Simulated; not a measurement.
**Geometry relaxation of BNH3Cl (charge +1)**

BNH3Cl, charge +1, multiplicity 2, computed with B3LYP/6-31G*, UKS.

The geometry was optimised with B3LYP/6-31G*.

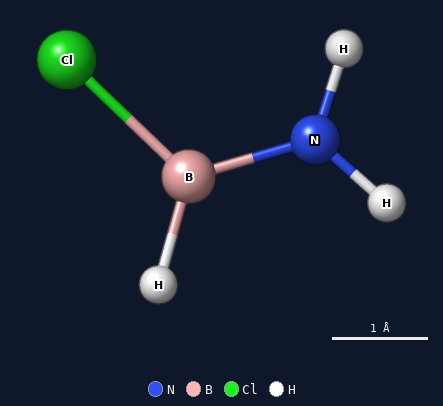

The starting structure (ball-and-stick view, seen on its broad side).

Input file
```yaml
crystal:
  periodic: [false, false, false]
  atoms:
    - {symbol: N, position_ang: [-0.397337, -0.008082, -0.660971]}
    - {symbol: B, position_ang: [0.371817, -0.162516, 0.484840]}
    - {symbol: Cl, position_ang: [0.536041, 1.198415, 1.632086]}
    - {symbol: H, position_ang: [-0.513931, -0.753994, -1.332760]}
    - {symbol: H, position_ang: [-0.884581, 0.846578, -0.896826]}
    - {symbol: H, position_ang: [0.930289, -1.184501, 0.727631]}
basis:
  gaussian:
    orbitals: "6-31G*"
total_charge: 1
magnetization:
  spin_polarized: true
  initial_magnetization: 1
hamiltonian:
  xc: {name: B3LYP}
relax: {}
```

Hardware: 1 thread of Intel Xeon (Granite Rapids), 16 GiB of memory available, shared host.

Run as:
```bash
dft run in.yaml --threads 1 --pin off --max-ram 3480MiB --events-out events.jsonl --progress --plain --runs-dir runs
```

Output
```
The last accepted step is kept in runs//last_step.txt (removed where the run ends without a failure and the disk answers)
Functional definition: B3LYP
  name "B3LYP"
  parameter a0 = 0.2
  parameter ax = 0.72
  parameter ac = 0.81
  exchange = (1 - a0 - ax)*slater_x + ax*b88_x + a0*exact_x
  correlation = (1 - ac)*vwn_rpa_c + ac*lyp_c
616 factors; integrals over basis functions are off by at most 3.4e-4 eV
mean field evaluation 1: about -14718.0228 eV, gradient 5.2e1 eV
mean field evaluation 2: about -14691.1129 eV, gradient 8.2e1 eV
mean field evaluation 4: about -14725.8380 eV, gradient 2.3e1 eV
mean field evaluation 8: about -14729.5350 eV, gradient 6.2e-1 eV
mean field evaluation 16: about -14729.5502 eV, gradient 3.8e-3 eV
mean field evaluation 32: about -14727.8476 eV, gradient 1.4e1 eV
mean field -14729.55018604 eV, -541.3009852894 hartree, gradient 3.0e-6 eV, S^2 0.765926; 3 other end points of the search recorded, 0 dependent functions left out
the calculation of the forces begins
reference -14729.55035291 eV, -541.3009914216 hartree; 16, 15 occupied and 39, 40 virtual orbitals, 616 factors
relax step   1: F+E_penalty+E_count = -14729.55018604 eV  Δ(F+E_penalty+E_count) = +0.000e0 eV  max|allowed force component| = 2.359e0 eV/Å  Δτ_max = 0.0000 Å  (85 SCF iters, accepted)
these checks for a lower state are left out or cut short: starts, cluster_reference, orbital_swaps, neighbouring_geometries, increment
616 factors; integrals over basis functions are off by at most 3.5e-4 eV
mean field -14729.65154134 eV, -541.3047100280 hartree, gradient 1.0e-5 eV, S^2 0.765651; 0 other end points of the search recorded, 0 dependent functions left out
the calculation of the forces begins
reference -14729.65170862 eV, -541.3047161751 hartree; 16, 15 occupied and 39, 40 virtual orbitals, 616 factors
relax step   2: F+E_penalty+E_count = -14729.65154134 eV  Δ(F+E_penalty+E_count) = -1.014e-1 eV  max|allowed force component| = 1.414e0 eV/Å  Δτ_max = 0.0398 Å  (35 SCF iters, accepted)
these checks for a lower state are left out or cut short: starts, cluster_reference, orbital_swaps, neighbouring_geometries, increment
616 factors; integrals over basis functions are off by at most 3.6e-4 eV
mean field -14729.69786003 eV, -541.3064122082 hartree, gradient 1.7e-5 eV, S^2 0.764055; 0 other end points of the search recorded, 0 dependent functions left out
the calculation of the forces begins
reference -14729.69802776 eV, -541.3064183721 hartree; 16, 15 occupied and 39, 40 virtual orbitals, 616 factors
relax step   3: F+E_penalty+E_count = -14729.69786003 eV  Δ(F+E_penalty+E_count) = -4.632e-2 eV  max|allowed force component| = 3.950e-1 eV/Å  Δτ_max = 0.0370 Å  (35 SCF iters, accepted)
these checks for a lower state are left out or cut short: starts, cluster_reference, orbital_swaps, neighbouring_geometries, increment
616 factors; integrals over basis functions are off by at most 3.6e-4 eV
mean field -14729.69517941 eV, -541.3063136974 hartree, gradient 1.6e-5 eV, S^2 0.762975; 0 other end points of the search recorded, 0 dependent functions left out
the calculation of the forces begins
reference -14729.69534767 eV, -541.3063198807 hartree; 16, 15 occupied and 39, 40 virtual orbitals, 616 factors
relax step   4: F+E_penalty+E_count = -14729.69517941 eV  Δ(F+E_penalty+E_count) = +2.681e-3 eV  max|allowed force component| = 4.373e-1 eV/Å  Δτ_max = 0.0287 Å  (37 SCF iters, rejected (line search))
these checks for a lower state are left out or cut short: starts, cluster_reference, orbital_swaps, neighbouring_geometries, increment
616 factors; integrals over basis functions are off by at most 3.6e-4 eV
mean field evaluation 64: about -14729.6887 eV, gradient 5.8e-1 eV
mean field -14729.70368217 eV, -541.3066261681 hartree, gradient 1.4e-5 eV, S^2 0.763254; 0 other end points of the search recorded, 0 dependent functions left out
the calculation of the forces begins
reference -14729.70385016 eV, -541.3066323415 hartree; 16, 15 occupied and 39, 40 virtual orbitals, 616 factors
relax step   5: F+E_penalty+E_count = -14729.70368217 eV  Δ(F+E_penalty+E_count) = -5.822e-3 eV  max|allowed force component| = 9.293e-2 eV/Å  Δτ_max = 0.0141 Å  (35 SCF iters, accepted)
these checks for a lower state are left out or cut short: starts, cluster_reference, orbital_swaps, neighbouring_geometries, increment
616 factors; integrals over basis functions are off by at most 3.6e-4 eV
mean field -14729.70450484 eV, -541.3066564007 hartree, gradient 1.6e-5 eV, S^2 0.762971; 0 other end points of the search recorded, 0 dependent functions left out
the calculation of the forces begins
reference -14729.70467294 eV, -541.3066625783 hartree; 16, 15 occupied and 39, 40 virtual orbitals, 616 factors
relax step   6: F+E_penalty+E_count = -14729.70450484 eV  Δ(F+E_penalty+E_count) = -8.227e-4 eV  max|allowed force component| = 3.642e-2 eV/Å  Δτ_max = 0.0140 Å  (36 SCF iters, accepted)
these checks for a lower state are left out or cut short: starts, cluster_reference, orbital_swaps, neighbouring_geometries, increment
616 factors; integrals over basis functions are off by at most 3.6e-4 eV
mean field -14729.70457444 eV, -541.3066589583 hartree, gradient 1.4e-5 eV, S^2 0.762981; 0 other end points of the search recorded, 0 dependent functions left out
the calculation of the forces begins
reference -14729.70474255 eV, -541.3066651361 hartree; 16, 15 occupied and 39, 40 virtual orbitals, 616 factors
relax step   7: F+E_penalty+E_count = -14729.70457444 eV  Δ(F+E_penalty+E_count) = -6.960e-5 eV  max|allowed force component| = 2.577e-3 eV/Å  Δτ_max = 0.0025 Å  (29 SCF iters, accepted)
616 factors; integrals over basis functions are off by at most 3.6e-4 eV
mean field evaluation 96: about -14729.6925 eV, gradient 2.9e-1 eV
```

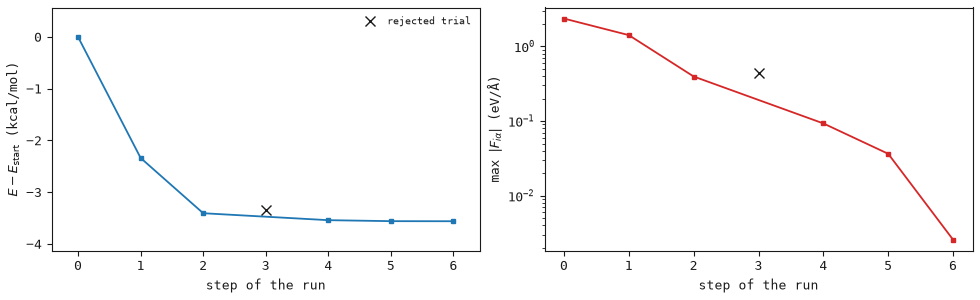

Progress of the relaxation, step by step (the first geometry is step 0 here and step 1 in the log).

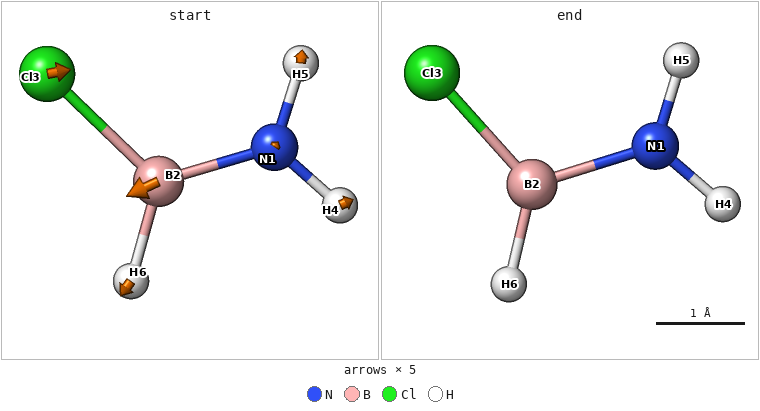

Before (left) and after (right) the relaxation, at one scale (ball-and-stick view, seen on its broad side). The orange arrows give the displacements, magnified 5 times. The atom that moves furthest after the best rigid fit is B2 (0.084 Å). Largest moves by element: B 0.084 Å, Cl 0.057 Å, H 0.044 Å, N 0.017 Å. Distances before and after: N1–B2 1.389 → 1.484 Å, B2–Cl3 1.788 → 1.728 Å, N1–H4 1.011 → 1.028 Å, B2–H6 1.190 → 1.178 Å. Among the angles that change: Cl3–B2–H6 118.7° → 125.2°, N1–B2–Cl3 119.7° → 114.7°. After 6 geometry steps the energy has fallen by 3.56 kcal/mol. Largest force component: 2.4 eV/Å at the start, 0.0026 eV/Å at the end. The line search rejected the trial step at point 3 (counted from 0) and went back. (Atoms are counted from 1 in the order of the input.)

```
mean field -14729.70457444 eV, -541.3066589583 hartree, gradient 1.4e-5 eV, S^2 0.762981; 3 other end points of the search recorded, 0 dependent functions left out
the calculation of the forces begins
reference -14729.70474255 eV, -541.3066651361 hartree; 16, 15 occupied and 39, 40 virtual orbitals, 616 factors
Total energy: -14729.70474255 eV, -541.3066651361 hartree
Atom 0 at    -0.406713     0.003500    -0.668582 Å, force     0.000400     0.001530     0.001536 eV/Å
Atom 1 at     0.420276    -0.183502     0.549884 Å, force    -0.000780     0.001748    -0.000253 eV/Å
Atom 2 at     0.506075     1.199051     1.583540 Å, force     0.000016    -0.002577    -0.001600 eV/Å
Atom 3 at    -0.534182    -0.745332    -1.360572 Å, force    -0.000109    -0.000906    -0.000715 eV/Å
Atom 4 at    -0.897948     0.876439    -0.898631 Å, force     0.000563    -0.000734     0.000498 eV/Å
Atom 5 at     0.954789    -1.214256     0.748360 Å, force    -0.000089     0.000939     0.000535 eV/Å
Dipole moment:    -0.432897    -0.384473    -0.949982 e Å
```

Trajectory as extended XYZ (Å, eV, eV/Å), 7 frames, from step=1 to step=7
```
6
Properties=species:S:1:pos:R:3:forces:R:3 step=1 energy=-14729.55019
N    -0.3973   -0.0081   -0.6610   -0.9052   0.7070  -1.0083
B     0.3718   -0.1625    0.4848    1.7167  -0.6513   2.3587
Cl    0.5360    1.1984    1.6321   -0.2425  -0.3087  -0.5926
H    -0.5139   -0.7540   -1.3328   -0.0720  -0.4939  -0.4363
H    -0.8846    0.8466   -0.8968   -0.3593   0.5009  -0.2577
H     0.9303   -1.1845    0.7276   -0.1377   0.2459  -0.0638
6
Properties=species:S:1:pos:R:3:forces:R:3 step=2 energy=-14729.65154
N    -0.4001   -0.0010   -0.6609   -0.5374   0.2661  -0.6982
B     0.3946   -0.1881    0.5051    0.8461   0.0678   1.4144
Cl    0.5136    1.2047    1.5998   -0.1150  -0.3724  -0.4274
H    -0.5269   -0.7459   -1.3486   -0.0352  -0.1382  -0.1465
H    -0.8887    0.8676   -0.8899   -0.0919   0.1307  -0.0641
H     0.9499   -1.2015    0.7485   -0.0667   0.0461  -0.0782
6
Properties=species:S:1:pos:R:3:forces:R:3 step=3 energy=-14729.69786
N    -0.4044    0.0057   -0.6636   -0.1162  -0.1465  -0.2827
B     0.4161   -0.1981    0.5335    0.1353   0.2721   0.3950
Cl    0.4975    1.1998    1.5705    0.0125  -0.1026  -0.0461
H    -0.5374   -0.7377   -1.3602   -0.0103   0.0087  -0.0111
H    -0.8929    0.8800   -0.8886   -0.0009   0.0361   0.0218
H     0.9635   -1.2137    0.7625   -0.0205  -0.0677  -0.0769
6
Properties=species:S:1:pos:R:3:forces:R:3 step=4 energy=-14729.69518 accepted=F
N    -0.4002   -0.0155   -0.6694   -0.1911   0.4373  -0.0341
B     0.4170   -0.1808    0.5463    0.1892  -0.3525   0.0813
Cl    0.4957    1.2053    1.5712   -0.0139   0.0785   0.0279
H    -0.5489   -0.7394   -1.3802    0.0560  -0.1239   0.0130
H    -0.8761    0.8735   -0.8662   -0.0756  -0.0297  -0.1387
H     0.9548   -1.2071    0.7524    0.0354  -0.0097   0.0507
6
Properties=species:S:1:pos:R:3:forces:R:3 step=5 energy=-14729.70368
N    -0.4059    0.0021   -0.6684   -0.0161  -0.0045  -0.0272
B     0.4199   -0.1905    0.5447    0.0324   0.0646   0.0929
Cl    0.4996    1.1999    1.5740    0.0097  -0.0173   0.0049
H    -0.5395   -0.7401   -1.3651   -0.0008  -0.0290  -0.0206
H    -0.8933    0.8792   -0.8897   -0.0027  -0.0046  -0.0079
H     0.9614   -1.2147    0.7584   -0.0225  -0.0093  -0.0421
6
Properties=species:S:1:pos:R:3:forces:R:3 step=6 energy=-14729.70450
N    -0.4067    0.0032   -0.6685   -0.0151  -0.0114  -0.0364
B     0.4204   -0.1829    0.5503   -0.0047   0.0020  -0.0021
Cl    0.5076    1.1982    1.5854   -0.0052   0.0034  -0.0070
H    -0.5351   -0.7451   -1.3622    0.0147   0.0133   0.0338
H    -0.8986    0.8754   -0.9003    0.0050   0.0062   0.0133
H     0.9548   -1.2130    0.7493    0.0053  -0.0135  -0.0017
6
Properties=species:S:1:pos:R:3:forces:R:3 step=7 energy=-14729.70457
N    -0.4067    0.0035   -0.6686    0.0004   0.0015   0.0015
B     0.4203   -0.1835    0.5499   -0.0008   0.0017  -0.0003
Cl    0.5061    1.1991    1.5835    0.0000  -0.0026  -0.0016
H    -0.5342   -0.7453   -1.3606   -0.0001  -0.0009  -0.0007
H    -0.8979    0.8764   -0.8986    0.0006  -0.0007   0.0005
H     0.9548   -1.2143    0.7484   -0.0001   0.0009   0.0005
```

Key numbers

| quantity | value |
| --- | --- |
| outcome | converged |
| total energy | −541.306665 hartree |
| basis functions | 55 |
| largest force | 0.003 eV/Å |
| ⟨S²⟩ | 0.763 |
| SCF solution under orbital rotations | stable |
| wall time | 12 s |
| peak memory | 0.16 GiB |
